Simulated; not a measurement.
## Run report: Ti3C2, geometry relaxation (part 1 of 2)

- system: Ti3C2 (5 atoms in the cell)
- method: DFT PBE, scalar-relativistic, plane waves, PAW, no spin polarisation

The structure was made by swapping elements on the sites of another compound; it need not be a known phase. It belongs to a series of runs on one base structure; here: Ga3Ni2 type (P-3m1, No. 164). Figures and captions count atoms from 1; the log counts them from 0 in places.

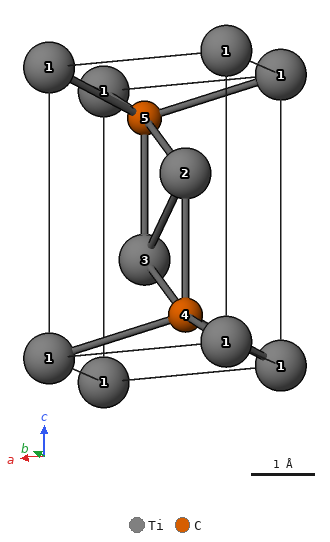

The starting structure (ball-and-stick view of the cell of the calculation, seen at an oblique angle; atoms are numbered from 1 in the order of the input).

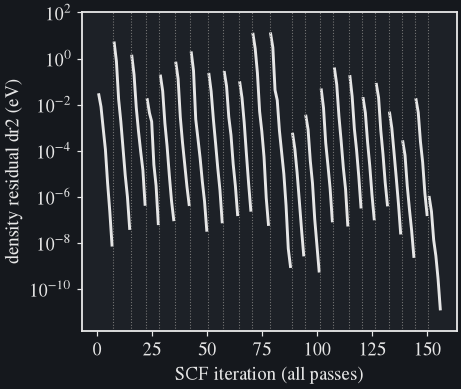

Convergence of the self-consistent field: density residual dr2 against the SCF iteration. The dotted lines part the SCF passes of the relaxation: geometry steps, rejected trials and re-solves on a re-selected basis. The 23 passes take 6 to 10 iterations each, 156 in all.

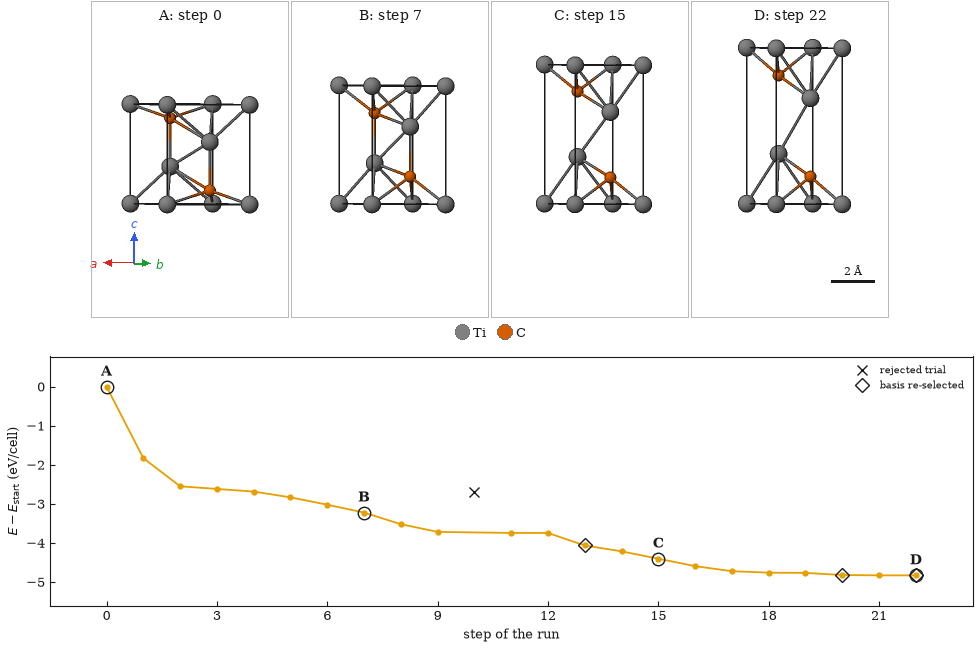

Frames of the relaxation (ball-and-stick view of the cell of the calculation, seen at an oblique angle) above the curves, on which the letters mark them (the first geometry is step 0 here and step 1 in the log).

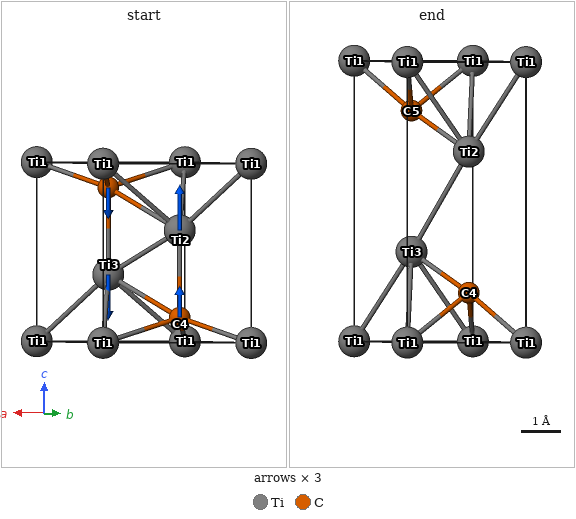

Before (left) and after (right) the relaxation, at one scale (ball-and-stick view of the cell of the calculation, seen at an oblique angle). The blue arrows give the displacements (without the part carried along by the change of the cell), magnified 3 times. Over 19 geometry steps the energy falls by 4.828 eV per cell of the calculation. Largest force component: 2.9 eV/Å at the start, 0.02 eV/Å at the end. The pressure goes from −8.62 to −0.13 GPa. The line search rejected the trial step at point 10 (counted from 0) and went back. 2 further SCFs at an unchanged geometry re-selected the plane-wave basis for the new cell. The largest moves relative to the cell, 0.40 Å, are those of Ti2 and Ti3. Largest moves by element: Ti 0.40 Å, C 0.28 Å. The drawn cell changes as follows: a = b 3.865 → 3.097 Å (−19.9 %), c 4.667 → 7.308 Å (+56.6 %); the volume changes by +0.6 %. Distances before and after: Ti2–C4 2.273 → 3.677 Å, Ti2–Ti3 2.518 → 3.173 Å, Ti2–C5 2.491 → 2.077 Å, Ti1–C4 2.323 → 2.204 Å. Bonds break: Ti2–C4 (2.27 → 3.68 Å), Ti2–C4 (2.39 → 3.63 Å), Ti3–C5 (2.27 → 3.68 Å), Ti3–C5 (2.39 → 3.63 Å). Among the angles that change: Ti1–C4–Ti1 112.6° → 89.3°, Ti1–C4–Ti3 72.1° → 87.0°, Ti3–C4–Ti3 101.8° → 96.4°. The space group stays P-3m1 (No. 164). The energy change given includes the shifts at the re-selections in mid-walk, which come without any move. A last SCF at the same geometry on a re-selected plane-wave basis shifts the energy by −1.0 meV per cell of the calculation. (Atoms are counted from 1 in the order of the input.)

These pictures come from the run below.

### Input
```yaml
crystal:
  lattice:
    - [3.8652419237, 0.0, 0.0]
    - [-1.9326209618, 3.3473976977, 0.0]
    - [0.0, 0.0, 4.6669231698]
  atoms:
    - { symbol: Ti, position: [0.0, 0.0, 0.0] }
    - { symbol: Ti, position: [0.3333333333, 0.6666666667, 0.625] }
    - { symbol: Ti, position: [0.6666666667, 0.3333333333, 0.375] }
    - { symbol: C, position: [0.3333333333, 0.6666666667, 0.138] }
    - { symbol: C, position: [0.6666666667, 0.3333333333, 0.862] }
basis:
  ecutwfc: 420
kpoints:
  mp_grid: { grid: [6, 6, 4] }
hamiltonian:
  xc: pbe
scf:
  occupations: { method: gaussian, width: 0.1 }
  lower_state_search: "off"
output:
  forces: true
  stress: true
  eigenvalues: true
relax:
  adjacent_minimum: "off"
  f_tol: 0.04
  max_steps: 70
  cell: { stress_tol: 0.4 }
```

Run as:
```bash
dft run input.yaml --threads 1 --pin off --max-ram 2560MiB --backend cpu --events-out ev --progress --plain --runs-dir out
```

### Output
```
Engine: dft, aarch64-unknown-linux-gnu
Pseudopotentials: kind: paw
Pseudopotential: Ti, paw, valence charge 12, recommended cutoff 420 eV (normal), Ti.paw
Pseudopotential: C, paw, valence charge 4, recommended cutoff 420 eV (normal), C.paw
Functional definition: PBE
  parameter kappa = 0.804
  parameter beta = 0.06672455060314922
  exchange = pbe_x(kappa = kappa, mu = beta*pi^2/3)
  correlation = pbe_c(beta = beta)
Crystal: 5 atoms, lattice volume = 60.383 Å³
Basis set: ecut = 420 eV, 1155 PW (Γ), exchange–correlation on 54×54×64 points (8 copies of the dense FFT grid, shifted against one another)
Bands: 27, of which v1, the nominal top of the filled ones, is band 22 counted from 1 (21 counted from 0)
Symmetry: 12 space group operations
Space group: P-3m1 (ITA 164), of the structure as read, at distance tolerance 3.9e-5 Å
k-points: 24 of 144
Non-local potential: Ti, projectors of the file, l = 0: 3, l = 1: 2, l = 2: 3, l = 3: 1
Non-local potential: C, projectors of the file, l = 0: 2, l = 1: 2, l = 2: 1
PAW form: soft (Blöchl's): semilocal exchange-correlation on the pseudo side does not see the compensation charge
PAW one-centre angular grid: Ti, 590 points (default); XC on 64 Gauss nodes
PAW one-centre angular grid: C, 110 points (default); XC on 64 Gauss nodes
Initial density: superposition of atomic densities (neutral atoms: chi_scale 0, normalization atom), corrected by the library's trained network
Initial wavefunctions: pseudopotential atomic-orbital guess
Functional: x = pbe(κ = 0.804, μ = 0.2195149727645171), c = pbe(β = 0.06672455060314922)
SCF iter   1: F=—  HF=-7999.754173 eV  |F-HF|=—  |Δ(HF+E_count)|=         —  Δρ=7.26e-3  dr2=2.69e-2  ethr=1.77e-3  ⟨swp⟩=4.0  Hψ=2581  notcnv=0
preconditioner: auto → Kerker (q_TF=auto, 2.588 Å⁻¹)  [metal: Δε(μ)=0.024 eV  Ē_g=5.185 eV  σ=0.100 eV  W_gap=0.14  n_scr=20 (ndim 8)  ℏωp=21.4 eV  f_vac=0.000  D(μ)=6.49/eV (n_scr^D=84)]
SCF iter   2: F=—  HF=-7999.750676 eV  |F-HF|=—  |Δ(HF+E_count)|=   3.50e-3  Δρ=3.71e-3  dr2=8.09e-3  ethr=6.12e-5  ⟨swp⟩=1.4  Hψ=854  notcnv=0
SCF iter   3: F=—  HF=-7999.749301 eV  |F-HF|=—  |Δ(HF+E_count)|=   1.37e-3  Δρ=9.18e-4  dr2=9.21e-4  ethr=1.84e-5  ⟨swp⟩=2.0  Hψ=742  notcnv=0
SCF iter   4: F=—  HF=-7999.749061 eV  |F-HF|=—  |Δ(HF+E_count)|=   2.40e-4  Δρ=3.56e-4  dr2=1.13e-4  ethr=2.09e-6  ⟨swp⟩=2.0  Hψ=820  notcnv=0
SCF iter   5: F=—  HF=-7999.749039 eV  |F-HF|=—  |Δ(HF+E_count)|=   2.23e-5  Δρ=9.56e-5  dr2=3.88e-6  ethr=2.57e-7  ⟨swp⟩=2.0  Hψ=832  notcnv=0
SCF iter   6: F=—  HF=-7999.749075 eV  |F-HF|=—  |Δ(HF+E_count)|=   3.60e-5  Δρ=2.08e-5  dr2=2.26e-7  ethr=8.82e-9  ⟨swp⟩=2.2  Hψ=967  notcnv=0
SCF iter   7: F=-7999.749075 eV  HF=-7999.749075 eV  |F-HF|=1.97e-9  |Δ(HF+E_count)|=   2.02e-8  Δρ=3.95e-6  dr2=7.99e-9  ethr=2.27e-10  ⟨swp⟩=5.7  Hψ=2321  notcnv=0
SCF 1 converged in 7 iterations: F = -7999.749075 eV  dr2 = 7.99e-9
  greatest PAW one-centre occupation: 0.999 electrons in one spin orbital (limit 2), on the Ti atom at site 0 (counted from 0), in its partial waves of l = 0
relax step   1: F+E_penalty+E_count = -7999.74907505 eV  Δ(F+E_penalty+E_count) = +0.000e0 eV  max|allowed force component| = 2.892e0 eV/Å  Δτ_max = 0.0000 Å  P = -8.616 GPa  Ω = 60.383 Å³  (7 SCF iters, dr2 threshold 1.00e-7 eV, accepted)
Crystal: 5 atoms, lattice volume = 57.217 Å³
Basis set: ecut = 420 eV, 1131 PW (Γ), exchange–correlation on 54×54×64 points (8 copies of the dense FFT grid, shifted against one another)
Initial density: handed on by an earlier stage of this run
Initial wavefunctions: those handed on with the density
SCF iter   1: F=—  HF=-8001.968885 eV  |F-HF|=—  |Δ(HF+E_count)|=         —  Δρ=6.57e-2  dr2=4.75e0  ethr=3.10e-3  ⟨swp⟩=8.5  Hψ=3397  notcnv=0
preconditioner: auto → Kerker (q_TF=auto, 2.611 Å⁻¹)  [metal: Δε(μ)=0.025 eV  Ē_g=5.732 eV  σ=0.100 eV  W_gap=0.14  n_scr=20 (ndim 8)  ℏωp=22.0 eV  f_vac=0.000  D(μ)=5.86/eV (n_scr^D=72)]
SCF iter   2: F=—  HF=-8001.639170 eV  |F-HF|=—  |Δ(HF+E_count)|=   3.30e-1  Δρ=2.56e-2  dr2=7.57e-1  ethr=3.10e-3  ⟨swp⟩=2.2  Hψ=973  notcnv=0  defer=12
SCF iter   3: F=—  HF=-8001.581305 eV  |F-HF|=—  |Δ(HF+E_count)|=   5.79e-2  Δρ=5.27e-3  dr2=1.71e-2  ethr=1.72e-3  ⟨swp⟩=2.0  Hψ=796  notcnv=0  defer=12
SCF iter   4: F=—  HF=-8001.579178 eV  |F-HF|=—  |Δ(HF+E_count)|=   2.13e-3  Δρ=1.33e-3  dr2=1.85e-3  ethr=3.88e-5  ⟨swp⟩=2.0  Hψ=857  notcnv=0  defer=12
SCF iter   5: F=—  HF=-8001.578743 eV  |F-HF|=—  |Δ(HF+E_count)|=   4.34e-4  Δρ=4.09e-4  dr2=1.27e-4  ethr=4.21e-6  ⟨swp⟩=2.1  Hψ=791  notcnv=0  defer=12
SCF iter   6: F=—  HF=-8001.578675 eV  |F-HF|=—  |Δ(HF+E_count)|=   6.83e-5  Δρ=1.22e-4  dr2=8.57e-6  ethr=2.90e-7  ⟨swp⟩=2.0  Hψ=843  notcnv=0  defer=12
SCF iter   7: F=—  HF=-8001.578675 eV  |F-HF|=—  |Δ(HF+E_count)|=   1.26e-7  Δρ=3.66e-5  dr2=9.90e-7  ethr=1.95e-8  ⟨swp⟩=2.4  Hψ=1005  notcnv=0  defer=12
SCF iter   8: F=-8001.578675 eV  HF=-8001.578675 eV  |F-HF|=3.01e-8  |Δ(HF+E_count)|=   9.26e-9  Δρ=7.55e-6  dr2=4.22e-8  ethr=1.14e-9  ⟨swp⟩=7.1  Hψ=2635  notcnv=0
SCF 2 converged in 8 iterations: F = -8001.578675 eV  dr2 = 4.22e-8
  greatest PAW one-centre occupation: 0.999 electrons in one spin orbital (limit 2), on the Ti atom at site 2 (counted from 0), in its partial waves of l = 0
relax step   2: F+E_penalty+E_count = -8001.57867500 eV  Δ(F+E_penalty+E_count) = -1.830e0 eV  max|allowed force component| = 2.016e0 eV/Å  Δτ_max = 0.1949 Å  P = -1.212 GPa  Ω = 57.217 Å³  energy of the carried Pulay correction = +3.558e-3 eV  (8 SCF iters, dr2 threshold 5.00e-7 eV, accepted)
[... from here on the SCF iterations and repeated set-up lines of each step are left out, up to the last step ...]
SCF 3 converged in 7 iterations: F = -8002.297907 eV  dr2 = 4.70e-7
relax step   3: F+E_penalty+E_count = -8002.29790711 eV  Δ(F+E_penalty+E_count) = -7.192e-1 eV  max|allowed force component| = 3.485e-1 eV/Å  Δτ_max = 0.1943 Å  P = +2.266 GPa  Ω = 56.568 Å³  energy of the carried Pulay correction = +4.310e-3 eV  (7 SCF iters, dr2 threshold 5.00e-7 eV, accepted)
SCF 4 converged in 6 iterations: F = -8002.365539 eV  dr2 = 6.83e-8
relax step   4: F+E_penalty+E_count = -8002.36553902 eV  Δ(F+E_penalty+E_count) = -6.763e-2 eV  max|allowed force component| = 1.772e-1 eV/Å  Δτ_max = 0.0304 Å  P = +0.255 GPa  Ω = 57.334 Å³  energy of the carried Pulay correction = +3.423e-3 eV  (6 SCF iters, dr2 threshold 5.00e-7 eV, accepted)
SCF 5 converged in 7 iterations: F = -8002.433401 eV  dr2 = 1.01e-7
relax step   5: F+E_penalty+E_count = -8002.43340136 eV  Δ(F+E_penalty+E_count) = -6.786e-2 eV  max|allowed force component| = 5.633e-1 eV/Å  Δτ_max = 0.0351 Å  P = +0.856 GPa  Ω = 57.661 Å³  energy of the carried Pulay correction = +3.047e-3 eV  (7 SCF iters, dr2 threshold 5.00e-7 eV, accepted)
SCF 6 converged in 7 iterations: F = -8002.580535 eV  dr2 = 4.59e-7
relax step   6: F+E_penalty+E_count = -8002.58053465 eV  Δ(F+E_penalty+E_count) = -1.471e-1 eV  max|allowed force component| = 6.384e-1 eV/Å  Δτ_max = 0.0470 Å  P = -0.035 GPa  Ω = 58.364 Å³  energy of the carried Pulay correction = +2.246e-3 eV  (7 SCF iters, dr2 threshold 5.00e-7 eV, accepted)
SCF 7 converged in 8 iterations: F = -8002.769356 eV  dr2 = 3.52e-8
relax step   7: F+E_penalty+E_count = -8002.76935575 eV  Δ(F+E_penalty+E_count) = -1.888e-1 eV  max|allowed force component| = 3.626e-1 eV/Å  Δτ_max = 0.0788 Å  P = -1.457 GPa  Ω = 58.840 Å³  energy of the carried Pulay correction = +1.710e-3 eV  (8 SCF iters, dr2 threshold 5.00e-7 eV, accepted)
SCF 8 converged in 7 iterations: F = -8002.970547 eV  dr2 = 8.17e-8
relax step   8: F+E_penalty+E_count = -8002.97054723 eV  Δ(F+E_penalty+E_count) = -2.012e-1 eV  max|allowed force component| = 6.833e-1 eV/Å  Δτ_max = 0.0166 Å  P = +3.653 GPa  Ω = 57.315 Å³  energy of the carried Pulay correction = +3.444e-3 eV  (7 SCF iters, dr2 threshold 5.00e-7 eV, accepted)
SCF 9 converged in 7 iterations: F = -8003.268355 eV  dr2 = 1.68e-7
relax step   9: F+E_penalty+E_count = -8003.26835477 eV  Δ(F+E_penalty+E_count) = -2.978e-1 eV  max|allowed force component| = 4.857e-1 eV/Å  Δτ_max = 0.0767 Å  P = +0.295 GPa  Ω = 57.049 Å³  energy of the carried Pulay correction = +3.751e-3 eV  (7 SCF iters, dr2 threshold 5.00e-7 eV, accepted)
SCF 10 converged in 6 iterations: F = -8003.465003 eV  dr2 = 2.61e-7
relax step  10: F+E_penalty+E_count = -8003.46500335 eV  Δ(F+E_penalty+E_count) = -1.966e-1 eV  max|allowed force component| = 2.888e-1 eV/Å  Δτ_max = 0.0405 Å  P = +2.045 GPa  Ω = 55.910 Å³  energy of the carried Pulay correction = +5.083e-3 eV  (6 SCF iters, dr2 threshold 5.00e-7 eV, accepted)
SCF 11 converged in 8 iterations: F = -8002.454216 eV  dr2 = 6.29e-8
relax step  11: F+E_penalty+E_count = -8002.45421590 eV  Δ(F+E_penalty+E_count) = +1.011e0 eV  max|allowed force component| = 3.933e0 eV/Å  Δτ_max = 0.1995 Å  P = +14.364 GPa  Ω = 56.628 Å³  energy of the carried Pulay correction = +4.241e-3 eV  (8 SCF iters, dr2 threshold 5.00e-7 eV, rejected (line search))
SCF 12 converged in 10 iterations: F = -8003.491678 eV  dr2 = 9.39e-10
relax step  12: F+E_penalty+E_count = -8003.49167803 eV  Δ(F+E_penalty+E_count) = -2.667e-2 eV  max|allowed force component| = 3.785e-2 eV/Å  Δτ_max = 0.0195 Å  P = -0.317 GPa  Ω = 56.370 Å³  energy of the carried Pulay correction = +4.542e-3 eV  (10 SCF iters, accepted)
SCF 13 converged in 6 iterations: F = -8003.492206 eV  dr2 = 2.99e-9
relax step  13: F+E_penalty+E_count = -8003.49220568 eV  Δ(F+E_penalty+E_count) = -5.276e-4 eV  max|allowed force component| = 1.710e-2 eV/Å  Δτ_max = 0.0037 Å  P = +0.085 GPa  Ω = 56.218 Å³  energy of the carried Pulay correction = +4.720e-3 eV  (6 SCF iters, dr2 threshold 5.00e-7 eV, accepted)
SCF 14 converged in 7 iterations: F = -8003.812532 eV  dr2 = 5.96e-10
relax step  14: F+E_penalty+E_count = -8003.81253237 eV  Δ(F+E_penalty+E_count) = -3.203e-1 eV  max|allowed force component| = 9.611e-2 eV/Å  Δτ_max = 0.0000 Å  P = +5.942 GPa  Ω = 56.218 Å³  stress off target by 1.64e1 GPa  SCF on the basis re-selected at this cell (its energy is not comparable with the rows above)  (7 SCF iters)
SCF 15 converged in 6 iterations: F = -8003.962792 eV  dr2 = 9.01e-8
relax step  15: F+E_penalty+E_count = -8003.96279174 eV  Δ(F+E_penalty+E_count) = -1.503e-1 eV  max|allowed force component| = 2.483e-1 eV/Å  Δτ_max = 0.0176 Å  P = +4.059 GPa  Ω = 56.898 Å³  energy of the carried Pulay correction = -8.108e-4 eV  (6 SCF iters, dr2 threshold 5.00e-7 eV, accepted)
SCF 16 converged in 7 iterations: F = -8004.151023 eV  dr2 = 5.93e-8
relax step  16: F+E_penalty+E_count = -8004.15102286 eV  Δ(F+E_penalty+E_count) = -1.882e-1 eV  max|allowed force component| = 1.180e-1 eV/Å  Δτ_max = 0.0362 Å  P = +3.627 GPa  Ω = 57.668 Å³  energy of the carried Pulay correction = -1.712e-3 eV  (7 SCF iters, dr2 threshold 5.00e-7 eV, accepted)
SCF 17 converged in 6 iterations: F = -8004.341472 eV  dr2 = 3.59e-7
relax step  17: F+E_penalty+E_count = -8004.34147177 eV  Δ(F+E_penalty+E_count) = -1.904e-1 eV  max|allowed force component| = 1.440e-2 eV/Å  Δτ_max = 0.0349 Å  P = +3.953 GPa  Ω = 58.106 Å³  energy of the carried Pulay correction = -2.202e-3 eV  (6 SCF iters, dr2 threshold 5.00e-7 eV, accepted)
SCF 18 converged in 6 iterations: F = -8004.470849 eV  dr2 = 1.10e-7
relax step  18: F+E_penalty+E_count = -8004.47084927 eV  Δ(F+E_penalty+E_count) = -1.294e-1 eV  max|allowed force component| = 6.900e-2 eV/Å  Δτ_max = 0.0148 Å  P = +2.756 GPa  Ω = 58.721 Å³  energy of the carried Pulay correction = -2.899e-3 eV  (6 SCF iters, dr2 threshold 5.00e-7 eV, accepted)
SCF 19 converged in 6 iterations: F = -8004.508332 eV  dr2 = 4.44e-7
relax step  19: F+E_penalty+E_count = -8004.50833182 eV  Δ(F+E_penalty+E_count) = -3.748e-2 eV  max|allowed force component| = 2.385e-1 eV/Å  Δτ_max = 0.0255 Å  P = -1.305 GPa  Ω = 60.295 Å³  energy of the carried Pulay correction = -4.705e-3 eV  (6 SCF iters, dr2 threshold 5.00e-7 eV, accepted)
SCF 20 converged in 6 iterations: F = -8004.513669 eV  dr2 = 2.67e-8
relax step  20: F+E_penalty+E_count = -8004.51366926 eV  Δ(F+E_penalty+E_count) = -5.337e-3 eV  max|allowed force component| = 7.920e-3 eV/Å  Δτ_max = 0.0102 Å  P = +0.162 GPa  Ω = 59.896 Å³  energy of the carried Pulay correction = -4.245e-3 eV  (6 SCF iters, dr2 threshold 5.00e-7 eV, accepted)
SCF 21 converged in 6 iterations: F = -8004.568832 eV  dr2 = 2.57e-9
relax step  21: F+E_penalty+E_count = -8004.56883233 eV  Δ(F+E_penalty+E_count) = -5.516e-2 eV  max|allowed force component| = 9.268e-3 eV/Å  Δτ_max = 0.0000 Å  P = +1.379 GPa  Ω = 59.896 Å³  stress off target by 3.39e0 GPa  SCF on the basis re-selected at this cell (its energy is not comparable with the rows above)  (6 SCF iters)
SCF 22 converged in 6 iterations: F = -8004.576795 eV  dr2 = 1.68e-7
relax step  22: F+E_penalty+E_count = -8004.57679478 eV  Δ(F+E_penalty+E_count) = -7.962e-3 eV  max|allowed force component| = 2.023e-2 eV/Å  Δτ_max = 0.0136 Å  P = -0.122 GPa  Ω = 60.718 Å³  energy of the carried Pulay correction = -9.887e-4 eV  (6 SCF iters, dr2 threshold 5.00e-7 eV, accepted)
Basis set: ecut = 420 eV, 1165 PW (Γ), exchange–correlation on 48×48×100 points (8 copies of the dense FFT grid, shifted against one another)
iter 1 solved again at ethr=2.73e-8 eV; its pass at ethr=3.10e-3 eV (dr2=1.20e-5 eV) is discarded
```

Time and hardware: the PBE cell relaxation behind this (5 atoms in its input) took 65 s on one thread of Arm Neoverse V1, with a peak memory of 0.35 GiB. The host was shared with other jobs. The program was a development build.
